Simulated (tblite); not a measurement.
Run report: C₂H₁₁NOSi₂, geometry relaxation (part 1 of 3)

C₂H₁₁NOSi₂, computed with GFN2-xTB geometry optimisation, gas phase (tblite 0.8.0).

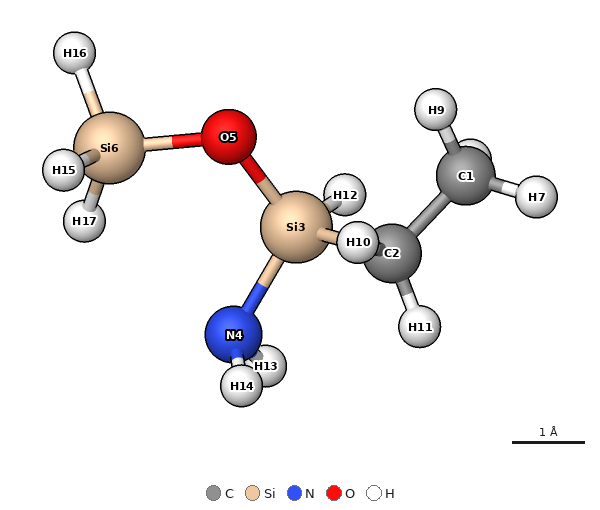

Figure 1. The structure as given in the input (ball-and-stick view, seen at a tilt; atoms are numbered from 1 in the order of the input). Bond lengths as drawn: C–C 1.50 Å, C–H 1.09 to 1.12 Å, C–Si 1.88 Å, H–N 1.04 to 1.05 Å, H–Si 1.46 to 1.48 Å, N–Si 1.77 Å and O–Si 1.69 Å.

**Results in brief**

| quantity | value |
| --- | --- |
| outcome | converged |
| total energy | −556.7619 eV |
| hardware | 1 CPU thread, shared host |
| wall time | 1.3 s |
| peak memory | 0.18 GiB |

**Input file**
```
{"job": {"kind": "relax", "xc": "GFN2-xTB", "basis": "xTB"}, "charge": 0, "multiplicity": 1}
C     -2.318800    -0.937700    -0.331200
C     -1.555600     0.054100     0.496400
Si     0.079800     0.317100    -0.396700
N      0.751800     1.892900     0.062200
O      1.047000    -1.021100    -0.037900
Si     2.678600    -0.654900     0.225600
H     -3.406100    -0.895000    -0.134600
H     -2.088100    -0.706700    -1.395500
H     -1.870700    -1.940200    -0.136200
H     -1.308800    -0.453600     1.459300
H     -2.080100     0.992300     0.693900
H     -0.200000     0.354300    -1.844400
H      0.444800     2.597500    -0.637400
H      0.344000     2.231700     0.972500
H      2.933100    -0.851100     1.673600
H      3.470100    -1.662000    -0.501400
H      3.072100     0.694500    -0.177900
```

The first line tells a small driver script what to run in tblite; the rest is the geometry in Å.

Command:
```bash
OMP_NUM_THREADS=1 python <driver script> task.json out
```

**Log**
```
step      E/eV     max force
  0    -555.76826    2.400
  1    -555.97643    1.766
  2    -556.12172    0.796
  3    -556.19693    0.748
  4    -556.25780    0.529
  5    -556.29659    0.538
  6    -556.33725    0.612
  7    -556.36994    0.521
  8    -556.39361    0.401
  9    -556.41548    0.392
 10    -556.43956    0.457
 11    -556.46529    0.486
 12    -556.48744    0.398
 13    -556.50313    0.336
 14    -556.51530    0.276
 15    -556.52838    0.302
 16    -556.53948    0.242
 17    -556.54566    0.173
 18    -556.55063    0.156
 19    -556.55614    0.194
 20    -556.56156    0.223
 21    -556.56588    0.167
 22    -556.56872    0.122
 23    -556.57081    0.108
 24    -556.57290    0.117
 25    -556.57527    0.112
 26    -556.57795    0.108
 27    -556.58116    0.154
 28    -556.58514    0.154
 29    -556.58989    0.152
 30    -556.59501    0.190
 31    -556.60049    0.203
 32    -556.60653    0.171
 33    -556.61269    0.180
 34    -556.61831    0.185
 35    -556.62349    0.157
 36    -556.62808    0.246
 37    -556.63171    0.282
 38    -556.63656    0.156
 39    -556.64008    0.343
 40    -556.64327    0.123
 41    -556.64538    0.099
 42    -556.64794    0.104
 43    -556.64959    0.117
 44    -556.65182    0.085
 45    -556.65327    0.167
 46    -556.65460    0.094
 47    -556.65561    0.066
 48    -556.65651    0.077
 49    -556.65746    0.085
 50    -556.65859    0.088
 51    -556.65959    0.085
 52    -556.66067    0.078
 53    -556.66178    0.071
 54    -556.66293    0.064
 55    -556.66406    0.072
 56    -556.66516    0.099
 57    -556.66629    0.143
 58    -556.66705    0.169
 59    -556.66852    0.075
 60    -556.66989    0.088
 61    -556.67146    0.084
 62    -556.67240    0.091
 63    -556.67306    0.070
 64    -556.67355    0.045
 65    -556.67389    0.045
 66    -556.67425    0.052
 67    -556.67457    0.038
 68    -556.67476    0.034
 69    -556.67491    0.035
 70    -556.67506    0.029
 71    -556.67521    0.027
 72    -556.67531    0.021
 73    -556.67540    0.025
 74    -556.67554    0.026
 75    -556.67575    0.039
 76    -556.67599    0.044
 77    -556.67618    0.031
 78    -556.67634    0.030
 79    -556.67651    0.041
 80    -556.67676    0.048
 81    -556.67713    0.058
 82    -556.67767    0.046
 83    -556.67802    0.039
 84    -556.67832    0.045
 85    -556.67860    0.048
 86    -556.67886    0.038
 87    -556.67893    0.055
 88    -556.67922    0.039
 89    -556.67941    0.036
 90    -556.67988    0.036
 91    -556.68006    0.038
 92    -556.68033    0.048
 93    -556.68058    0.052
 94    -556.68104    0.049
 95    -556.68137    0.042
 96    -556.68165    0.041
 97    -556.68188    0.041
 98    -556.68216    0.038
 99    -556.68238    0.071
100    -556.68291    0.065
101    -556.68337    0.052
102    -556.68372    0.048
103    -556.68392    0.040
104    -556.68420    0.062
105    -556.68448    0.082
106    -556.68476    0.064
107    -556.68502    0.035
108    -556.68520    0.042
109    -556.68538    0.044
110    -556.68553    0.032
111    -556.68580    0.033
112    -556.68613    0.037
113    -556.68659    0.049
114    -556.68696    0.069
115    -556.68733    0.075
116    -556.68781    0.053
117    -556.68831    0.051
118    -556.68893    0.064
119    -556.68979    0.079
120    -556.69101    0.086
121    -556.69259    0.088
122    -556.69354    0.071
123    -556.69361    0.233
124    -556.69414    0.082
125    -556.69442    0.083
126    -556.69470    0.090
127    -556.69502    0.097
128    -556.69534    0.091
129    -556.69596    0.062
130    -556.69637    0.089
131    -556.69707    0.090
132    -556.69639    0.358
133    -556.69957    0.162
134    -556.70219    0.153
135    -556.65599    1.332
136    -556.70524    0.202
137    -556.70737    0.170
138    -556.71335    0.192
139    -556.71472    0.476
140    -556.71988    0.141
141    -556.72168    0.129
142    -556.72643    0.108
143    -556.72825    0.145
144    -556.73106    0.159
145    -556.73364    0.164
146    -556.73581    0.146
147    -556.73775    0.105
148    -556.73903    0.086
149    -556.73989    0.090
150    -556.74046    0.088
151    -556.74095    0.064
152    -556.74140    0.064
153    -556.74180    0.041
154    -556.74212    0.034
155    -556.74240    0.038
156    -556.74268    0.041
157    -556.74298    0.051
158    -556.74327    0.058
159    -556.74357    0.066
160    -556.74391    0.064
161    -556.74425    0.057
162    -556.74457    0.044
163    -556.74485    0.037
164    -556.74513    0.035
165    -556.74543    0.040
166    -556.74576    0.053
167    -556.74610    0.039
168    -556.74643    0.031
169    -556.74669    0.030
170    -556.74689    0.029
171    -556.74708    0.027
172    -556.74729    0.034
173    -556.74757    0.049
174    -556.74797    0.065
175    -556.74852    0.086
176    -556.74912    0.089
177    -556.74977    0.070
178    -556.75036    0.082
179    -556.75099    0.063
180    -556.75153    0.053
181    -556.75208    0.046
182    -556.75239    0.058
183    -556.75271    0.043
184    -556.75293    0.034
185    -556.75310    0.022
186    -556.75323    0.029
187    -556.75334    0.031
188    -556.75337    0.088
189    -556.75355    0.036
190    -556.75363    0.026
191    -556.75371    0.027
192    -556.75378    0.027
193    -556.75388    0.034
194    -556.75400    0.049
195    -556.75418    0.049
196    -556.75448    0.076
197    -556.75496    0.088
198    -556.75571    0.104
199    -556.75513    0.190
200    -556.75690    0.084
201    -556.75749    0.082
202    -556.75832    0.041
203    -556.75882    0.080
204    -556.75928    0.056
205    -556.75959    0.058
206    -556.76009    0.054
207    -556.76034    0.056
208    -556.76056    0.052
209    -556.76072    0.030
210    -556.76083    0.026
211    -556.76094    0.027
212    -556.76109    0.027
213    -556.76120    0.032
214    -556.76132    0.026
215    -556.76142    0.024
216    -556.76151    0.019
217    -556.76156    0.017
218    -556.76161    0.015
219    -556.76165    0.015
220    -556.76169    0.014
221    -556.76174    0.012
222    -556.76180    0.012
223    -556.76184    0.013
224    -556.76187    0.011
225    -556.76189    0.010
```

**Trajectory as extended XYZ (Å, eV, eV/Å), 28 of the 226 frames kept, from step=0 to step=225**
```
17
Properties=species:S:1:pos:R:3:forces:R:3 step=0 energy=-555.76826
C    -2.3188   -0.9377   -0.3312   -0.1490  -0.5350  -0.8310
C    -1.5556    0.0541    0.4964    0.8850  -0.4430   1.1240
Si    0.0798    0.3171   -0.3967    0.5680  -0.2190   0.2430
N     0.7518    1.8929    0.0622   -1.3770   0.5470   0.2210
O     1.0470   -1.0211   -0.0379    0.8350   2.2390  -0.2210
Si    2.6786   -0.6549    0.2256   -0.2590  -0.8450   0.2860
H    -3.4061   -0.8950   -0.1346    0.6250  -0.3520  -0.1980
H    -2.0881   -0.7067   -1.3955   -0.8670  -0.3740   0.5580
H    -1.8707   -1.9402   -0.1362   -0.7740   0.6330  -0.1810
H    -1.3088   -0.4536    1.4593   -0.4560   0.7030  -0.2840
H    -2.0801    0.9923    0.6939   -0.0430  -0.3110  -0.0630
H    -0.2000    0.3543   -1.8444    0.4010  -0.0430   0.1390
H     0.4448    2.5975   -0.6374    0.5240  -0.5650   0.7340
H     0.3440    2.2317    0.9725    0.7490  -0.4530  -1.1710
H     2.9331   -0.8511    1.6736   -0.2290   0.0940  -0.2970
H     3.4701   -1.6620   -0.5014   -0.3140   0.1030  -0.0440
H     3.0721    0.6945   -0.1779   -0.1180  -0.1800  -0.0160
17
Properties=species:S:1:pos:R:3:forces:R:3 step=8 energy=-556.39361
C    -2.3495   -0.9821   -0.3396   -0.1160  -0.0330   0.1080
C    -1.5426   -0.0153    0.5276    0.0610   0.0320  -0.2250
Si    0.0626    0.3654   -0.4032    0.2580   0.0610   0.0560
N     0.6669    1.9295    0.0407   -0.1230  -0.0700  -0.0700
O     1.1866   -0.7594   -0.0599   -0.0100  -0.0200   0.0590
Si    2.7845   -0.6813    0.2607   -0.1970  -0.0240  -0.0280
H    -3.4112   -0.9521   -0.1079   -0.0570  -0.0880   0.1370
H    -2.2422   -0.7387   -1.4011   -0.0620  -0.0620   0.2610
H    -1.9767   -1.9920   -0.1796   -0.0880   0.0230  -0.1110
H    -1.3843   -0.4089    1.5377   -0.0610  -0.0850  -0.2780
H    -2.0796    0.9268    0.6565   -0.1310  -0.0810  -0.0830
H    -0.0897    0.3421   -1.8622    0.0260   0.0340   0.0980
H     0.5201    2.6641   -0.6338    0.0240   0.0810   0.2240
H     0.4255    2.2362    0.9735    0.0950   0.1600  -0.1920
H     2.8924   -0.8634    1.7162    0.0900  -0.0450  -0.1750
H     3.4144   -1.7250   -0.5602   -0.1040   0.0830   0.1570
H     3.1157    0.6661   -0.1753    0.3950   0.0340   0.0620
17
Properties=species:S:1:pos:R:3:forces:R:3 step=17 energy=-556.54566
C    -2.4324   -1.0456   -0.3320   -0.0140  -0.0030   0.0740
C    -1.5748   -0.0564    0.4555    0.0550   0.0700  -0.0890
Si    0.0568    0.4231   -0.4043    0.0900   0.0750  -0.0780
N     0.6174    2.0031    0.0235   -0.0350  -0.0320   0.0070
O     1.2226   -0.6436   -0.0122    0.0080   0.0740   0.0760
Si    2.8196   -0.6532    0.2631    0.0130  -0.1020   0.0630
H    -3.4545   -1.0351    0.0438   -0.0460   0.0020  -0.0410
H    -2.4439   -0.7774   -1.3883   -0.0630  -0.0900   0.1020
H    -2.0630   -2.0625   -0.2261    0.1330   0.0390  -0.1040
H    -1.4052   -0.4436    1.4634   -0.0220   0.0520  -0.0890
H    -2.1501    0.8659    0.5560   -0.0200   0.0070   0.1040
H    -0.0063    0.3719   -1.8624   -0.0750   0.0750  -0.0300
H     0.5609    2.7799   -0.6123   -0.0890  -0.0870   0.0010
H     0.5283    2.3256    0.9733   -0.0010  -0.0140  -0.0220
H     2.9525   -0.9044    1.6927    0.0410  -0.0030   0.1260
H     3.3388   -1.7563   -0.5330    0.0100  -0.0700  -0.0890
H     3.4264    0.6206   -0.1106    0.0140   0.0070  -0.0120
17
Properties=species:S:1:pos:R:3:forces:R:3 step=25 energy=-556.57527
C    -2.4494   -1.0561   -0.3318    0.0390   0.0000   0.0070
C    -1.5857   -0.0426    0.4168    0.0770   0.0070   0.0170
Si    0.0600    0.4400   -0.4230    0.0360   0.1020  -0.0160
N     0.6027    2.0205    0.0168   -0.0030   0.0230  -0.0380
O     1.2420   -0.5840    0.0423   -0.0740   0.0230  -0.0270
Si    2.8430   -0.6788    0.2913   -0.0900  -0.0660   0.0140
H    -3.4536   -1.0817    0.0913    0.0280  -0.0530   0.0000
H    -2.5331   -0.8050   -1.3865   -0.0040   0.0570   0.0100
H    -2.0214   -2.0525   -0.2582    0.0330  -0.0020  -0.0200
H    -1.3852   -0.4337    1.4151   -0.0250   0.0070   0.0490
H    -2.1710    0.8694    0.5563    0.0290  -0.0050  -0.0330
H    -0.0208    0.4241   -1.8850    0.0340  -0.0190   0.0600
H     0.5076    2.7927   -0.6182   -0.0840  -0.0010   0.0100
H     0.5489    2.3414    0.9699   -0.0140  -0.0480  -0.0440
H     2.9957   -0.9232    1.7224    0.0030  -0.0550   0.0570
H     3.3071   -1.7804   -0.5453   -0.0220  -0.0690  -0.0100
H     3.5064    0.5621   -0.0841    0.0390   0.0980  -0.0360
17
Properties=species:S:1:pos:R:3:forces:R:3 step=33 energy=-556.61269
C    -2.4049   -1.0620   -0.3258   -0.0440  -0.0780  -0.1080
C    -1.5612   -0.0245    0.4030   -0.0380   0.0250   0.0570
Si    0.0692    0.4893   -0.4383    0.1210  -0.0120  -0.0160
N     0.6023    2.0913   -0.0487   -0.1280  -0.0560   0.0560
O     1.2317   -0.5196    0.0946    0.0590   0.0520   0.0160
Si    2.8275   -0.7215    0.3238   -0.0640  -0.1490  -0.0110
H    -3.3687   -1.2061    0.1632    0.0510   0.0280   0.0770
H    -2.6045   -0.7490   -1.3472    0.0490  -0.0060  -0.0630
H    -1.8962   -2.0222   -0.3499    0.0440   0.0080  -0.0540
H    -1.3728   -0.3956    1.4098    0.0770   0.0190   0.0890
H    -2.1574    0.8794    0.5154   -0.1280   0.0950   0.0410
H     0.0058    0.4579   -1.8948    0.0260  -0.0660  -0.0520
H     0.2863    2.8645   -0.6145   -0.0120  -0.0860   0.1290
H     0.5602    2.3354    0.9307    0.0780   0.1260  -0.1030
H     3.0212   -1.0222    1.7457   -0.0940   0.0260  -0.0360
H     3.1918   -1.8603   -0.5197   -0.0170   0.0040  -0.0010
H     3.5625    0.4772   -0.0572    0.0190   0.0700  -0.0210
17
Properties=species:S:1:pos:R:3:forces:R:3 step=42 energy=-556.64794
C    -2.3406   -1.0685   -0.3312   -0.0010  -0.0260   0.0000
C    -1.5496    0.0127    0.3937    0.0160   0.0020   0.0090
Si    0.0740    0.5344   -0.4527    0.0580   0.0440   0.0100
N     0.5200    2.1663   -0.0982    0.0470   0.0160   0.0530
O     1.2409   -0.4177    0.1605    0.0210   0.0020  -0.0340
Si    2.8083   -0.7896    0.3386   -0.0380  -0.0340   0.0180
H    -3.2159   -1.3435    0.2536   -0.0730  -0.0440  -0.0590
H    -2.6660   -0.7069   -1.3033   -0.0450  -0.0040  -0.0140
H    -1.7417   -1.9602   -0.4924    0.0610  -0.0140   0.0500
H    -1.3295   -0.3255    1.4086   -0.0250  -0.0270   0.0020
H    -2.1950    0.8884    0.4919    0.0080   0.0120   0.0290
H     0.0683    0.4325   -1.9119   -0.0050  -0.0230   0.0570
H     0.0157    2.9018   -0.5618   -0.0280   0.0570  -0.0240
H     0.6507    2.4132    0.8719    0.0490  -0.0080  -0.0610
H     2.9723   -1.1240    1.7542   -0.0460   0.0200   0.0110
H     3.0498   -1.9638   -0.5041    0.0010   0.0770  -0.0140
H     3.6313    0.3625   -0.0273    0.0010  -0.0510  -0.0320
```

Hardware: one thread of Arm Neoverse V2. The machine was shared with other jobs.
